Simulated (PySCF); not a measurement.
# Two runs on C4H8O2

System: C4H8O2 (1,4-Dioxane), SMILES C1COCCO1.
Method of run 1: GIAO PBE0/STO-3G NMR shielding, non-relativistic, gas phase (PySCF 2.14.0).

The geometry comes from this level: PBE0-D3(BJ)/def2-SVP. Text and figures count atoms from 1; the logs count them from 0 in places.

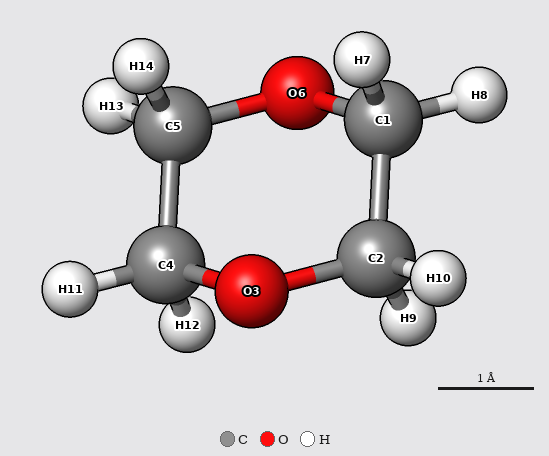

Figure 1. The structure (ball-and-stick view, seen at a tilt; atoms are numbered from 1 in the order of the input).

The input, run 1:
```
{"job": {"kind": "nmr", "xc": "PBE0", "basis": "STO-3G", "pop": true}, "charge": 0, "multiplicity": 1}
C      0.485953     1.279652     0.202696
C      1.348409     0.036112     0.308575
O      0.574263    -1.072711     0.691741
C     -0.485953    -1.279652    -0.206963
C     -1.348410    -0.036112    -0.312841
O     -0.574263     1.072711    -0.696008
H      0.092516     1.535532     1.208370
H      1.071664     2.134496    -0.167836
H      1.833771    -0.154230    -0.671249
H      2.137227     0.165927     1.065040
H     -1.071663    -2.134496     0.163568
H     -0.092516    -1.535531    -1.212638
H     -2.137228    -0.165927    -1.069305
H     -1.833770     0.154230     0.666983
```

The first line tells a small driver script what to run in PySCF; the rest is the geometry in Å.

Command:
```bash
OMP_NUM_THREADS=1 python <driver script> task.json out
```

Hardware: 1 CPU thread, shared host.

Output (run 1):
```
coarse grid: 11480 points
cycle   1  E = -303.3339794349  dE =  1.038e+00  |g| = 5.531e-01  |ddm| = 4.704e+00
cycle   2  E = -303.3306596373  dE =  3.320e-03  |g| = 6.067e-01  |ddm| = 1.553e+00
cycle   3  E = -303.4350493569  dE = -1.044e-01  |g| = 2.365e-02  |ddm| = 7.870e-01
cycle   4  E = -303.4352182952  dE = -1.689e-04  |g| = 1.078e-02  |ddm| = 5.430e-02
cycle   5  E = -303.4352575796  dE = -3.928e-05  |g| = 2.332e-04  |ddm| = 1.602e-02
cycle   6  E = -303.4352576062  dE = -2.668e-08  |g| = 2.913e-05  |ddm| = 5.835e-04
final grid: 110224 points
cycle   7  E = -303.3980631473  dE = -2.963e-06  |g| = 6.966e-03  |ddm| = 1.829e-02
cycle   8  E = -303.3980625273  dE =  6.200e-07  |g| = 7.122e-03  |ddm| = 1.706e-02
cycle   9  E = -303.3980768658  dE = -1.434e-05  |g| = 1.282e-04  |ddm| = 8.729e-03
cycle  10  E = -303.3980768717  dE = -5.904e-09  |g| = 7.476e-06  |ddm| = 2.143e-04
cycle  11  E = -303.3980768717  dE = -2.922e-11  |g| = 8.244e-07  |ddm| = 1.975e-05
converged SCF energy = -303.3980768717

GIAO shielding tensors (ppm)
atom      isotropic    diamagn.    paramagn.     s11        s22        s33       span
  0 C      184.507     246.606     -62.099    163.368    174.294    215.858     52.491
  1 C      184.487     246.604     -62.117    163.300    174.307    215.855     52.555
  2 O      373.014     372.085       0.930    340.617    367.879    410.546     69.929
  3 C      184.507     246.602     -62.096    163.368    174.294    215.858     52.491
  4 C      184.487     246.604     -62.117    163.300    174.307    215.855     52.555
  5 O      373.014     372.069       0.945    340.617    367.879    410.546     69.929
  6 H       31.081      31.051       0.030     26.949     27.917     38.377     11.428
  7 H       30.705      29.630       1.075     26.209     27.487     38.418     12.209
  8 H       31.080      31.046       0.034     26.952     27.914     38.374     11.422
  9 H       30.703      29.631       1.072     26.215     27.482     38.411     12.197
 10 H       30.705      29.631       1.074     26.210     27.487     38.419     12.209
 11 H       31.081      31.046       0.035     26.949     27.917     38.377     11.428
 12 H       30.703      29.627       1.076     26.215     27.482     38.411     12.197
 13 H       31.080      31.050       0.030     26.952     27.914     38.374     11.422
```

The input of run 2 differs as follows (lines with − go, lines with + come):
```diff
-"basis": "STO-3G"
+"basis": "6-31G*"
```

Predict how the results change.

The total energy of run 2 is 2452.3 kcal/mol lower, which measures the change of settings and not a stability. The HOMO goes from −3.51 to −6.65 eV. The LUMO goes from 8.09 to 2.98 eV. Of all shieldings, the largest change is that of O3 and O6, by −65.1 ppm. The SCF takes 13 iterations against 11. The basis functions go from 38 to 100.

Output (run 2):
```
coarse grid: 11480 points
cycle   1  E = -307.2674773937  dE =  8.743e-01  |g| = 6.840e-01  |ddm| = 3.343e+00
cycle   2  E = -307.1717687183  dE =  9.571e-02  |g| = 9.979e-01  |ddm| = 1.565e+00
cycle   3  E = -307.3575012507  dE = -1.857e-01  |g| = 6.466e-02  |ddm| = 9.949e-01
cycle   4  E = -307.3582790943  dE = -7.778e-04  |g| = 2.211e-02  |ddm| = 6.487e-02
cycle   5  E = -307.3583945974  dE = -1.155e-04  |g| = 7.002e-03  |ddm| = 2.682e-02
cycle   6  E = -307.3584054560  dE = -1.086e-05  |g| = 4.730e-04  |ddm| = 7.369e-03
cycle   7  E = -307.3584055141  dE = -5.814e-08  |g| = 3.360e-05  |ddm| = 5.833e-04
final grid: 110224 points
cycle   8  E = -307.3060383797  dE = -1.433e-05  |g| = 1.197e-02  |ddm| = 1.998e-02
cycle   9  E = -307.3060083057  dE =  3.007e-05  |g| = 1.756e-02  |ddm| = 2.050e-02
cycle  10  E = -307.3060673248  dE = -5.902e-05  |g| = 1.029e-03  |ddm| = 1.219e-02
cycle  11  E = -307.3060675735  dE = -2.487e-07  |g| = 1.583e-04  |ddm| = 1.254e-03
cycle  12  E = -307.3060675785  dE = -5.023e-09  |g| = 2.396e-05  |ddm| = 1.641e-04
cycle  13  E = -307.3060675787  dE = -1.207e-10  |g| = 3.001e-06  |ddm| = 3.341e-05
converged SCF energy = -307.3060675787

GIAO shielding tensors (ppm)
atom      isotropic    diamagn.    paramagn.     s11        s22        s33       span
  0 C      130.995     242.871    -111.876    110.597    123.146    159.243     48.646
  1 C      130.969     242.867    -111.898    110.519    123.149    159.239     48.720
  2 O      307.916     388.478     -80.562    267.466    308.181    348.102     80.636
  3 C      130.995     242.864    -111.869    110.597    123.146    159.243     48.646
  4 C      130.969     242.872    -111.903    110.519    123.149    159.239     48.720
  5 O      307.916     388.471     -80.554    267.466    308.181    348.102     80.636
  6 H       28.407      28.732      -0.325     24.122     27.733     33.366      9.244
  7 H       28.632      28.596       0.036     25.094     27.357     33.446      8.352
  8 H       28.407      28.733      -0.325     24.129     27.731     33.362      9.234
  9 H       28.630      28.596       0.034     25.097     27.353     33.440      8.343
 10 H       28.632      28.595       0.037     25.094     27.357     33.446      8.352
 11 H       28.407      28.731      -0.324     24.122     27.733     33.366      9.244
 12 H       28.630      28.596       0.034     25.097     27.353     33.440      8.343
 13 H       28.407      28.733      -0.325     24.129     27.731     33.362      9.234
```

The two runs side by side:

| quantity | run 1 | run 2 |
| --- | --- | --- |
| outcome | converged | converged |
| total energy (hartree) | −303.398077 | −307.306068 |
| HOMO (eV) | −3.51 | −6.65 |
| LUMO (eV) | 8.09 | 2.98 |
| dipole moment (D) | 0.00 | 0.00 |
| shielding of C1 (ppm) | 184.5 | 131.0 |
| shielding of C2 (ppm) | 184.5 | 131.0 |
| shielding of O3 (ppm) | 373.0 | 307.9 |
| shielding of C4 (ppm) | 184.5 | 131.0 |
| shielding of C5 (ppm) | 184.5 | 131.0 |
| shielding of O6 (ppm) | 373.0 | 307.9 |
| shielding of H7 (ppm) | 31.1 | 28.4 |
| SCF iterations | 11 | 13 |
| basis functions | 38 | 100 |
| wall time (shared host) | 4.9 s | 15 s |

Hardware used for the timed runs behind this: one thread of Arm Neoverse N1. The machines were shared with other jobs.
